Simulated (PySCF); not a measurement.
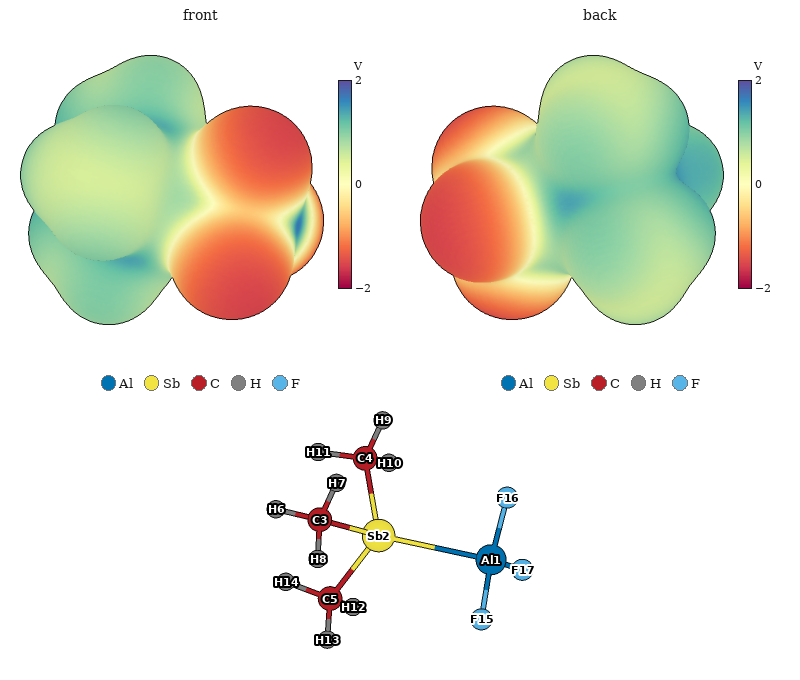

The picture shows: C3H9AlF3Sb (Al(SbMe3)F3). The molecular electrostatic potential painted on the density surface at 0.001 e/bohr³, seen from the front and from behind; the colour scale runs from red (negative) to blue (positive). The bare structure is drawn below in the same view.

Geometry: PBE0-D3(BJ)/def2-SVP; core potentials replace the inner electrons of Sb.

Method: B3LYP/def2-SVPD, SCF density, gas phase, scalar-relativistic core potentials on the heavy atoms in PySCF 2.14.0.

```xyz
17

Al    0.0092    0.1122   -2.7872
Sb    0.0051   -0.0273   -0.0761
C     1.1482    1.4711    0.9295
C    -1.8893    0.2055    0.8824
C     0.7271   -1.7979    0.8780
H     1.0642    1.3466    2.0179
H     0.7736    2.4618    0.6375
H     2.2006    1.3858    0.6261
H    -2.3216    1.1724    0.5907
H    -2.5622   -0.5979    0.5529
H    -1.7710    0.1652    1.9741
H     0.1300   -2.6573    0.5436
H     1.7760   -1.9590    0.5942
H     0.6487   -1.6932    1.9689
F     1.6418   -0.0303   -3.1038
F    -0.6580    1.6321   -2.9738
F    -0.9510   -1.1904   -3.1949
```

Where is the surface potential most negative and most positive?

The most negative region (about −1.5 V, or −35 kcal/mol for a unit charge) lies over F15, F16 and F17, the most positive (about +1.4 V, or +32 kcal/mol for a unit charge) over the Al, H and Sb atoms.

How polar is the molecule by this calculation?

Its dipole moment is 7.15 D.

Cost: the TDDFT B3LYP/def2-SVPD run behind this (17 atoms in its input) took 2 min (wall time) on one thread of Arm Neoverse V2, with a peak memory of 1.2 GiB. The host was shared with other jobs, which can slow a run.
